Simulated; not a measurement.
```yaml
atoms:
  - { symbol: Ge, position_ang: [-0.5018, -0.8053, 0.9398] }
  - { symbol: N, position_ang: [-0.1090, 0.2710, -0.6076] }
  - { symbol: P, position_ang: [0.7839, 1.0414, 0.5378] }
```

Geometry: r2SCAN-D4/def2-SVP.

Theory: isolated molecule in a Gaussian basis; Kohn-Sham density functional theory, functional PBE0.

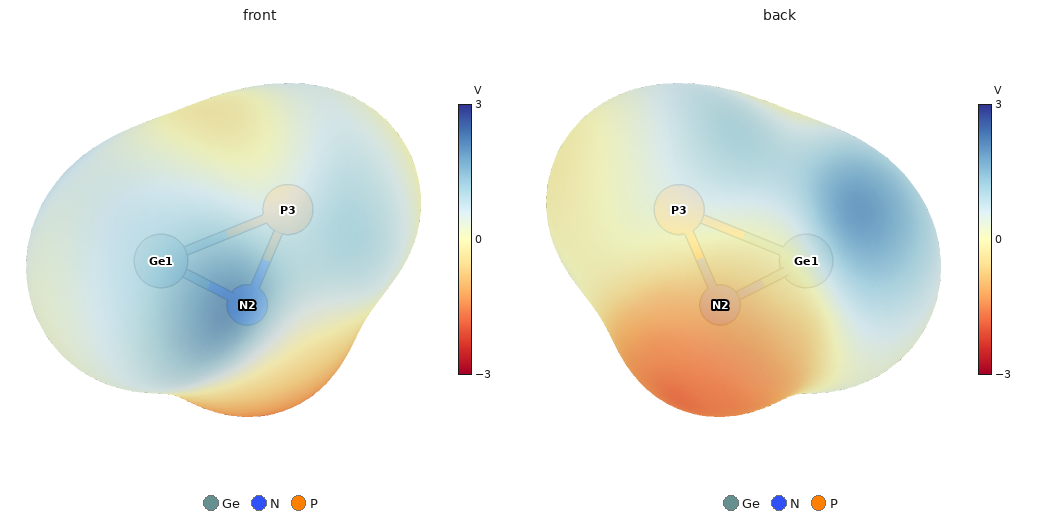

GeNP. The electrostatic potential painted on the density surface at 0.002 e/bohr³, seen from the front and from behind; the colour scale runs from red (negative) to blue (positive).

Question: Which sites attract a positive test charge, and which a negative one?

Answer: A positive charge is drawn to the negative regions and a negative charge to the positive ones. The most negative region (about −1.7 V, or −39 kcal/mol for a unit charge) lies over N2, the most positive (about +2.0 V, or +46 kcal/mol for a unit charge) over Ge1. N2 is a likely acceptor of a hydrogen bond.

Question: How polar is the molecule by this calculation?

Answer: Its dipole moment is 1.86 D.

The run behind this (3 atoms in its input) needed 5.1 s of wall time on one thread of Intel Xeon Platinum 8259CL (Skylake/Cascade Lake). Command: `dft run input.yaml --threads 1 --pin off --max-ram 2610MiB --events-out events.jsonl --progress --plain --runs-dir runs`. The host was shared with other jobs. The program was a development build.
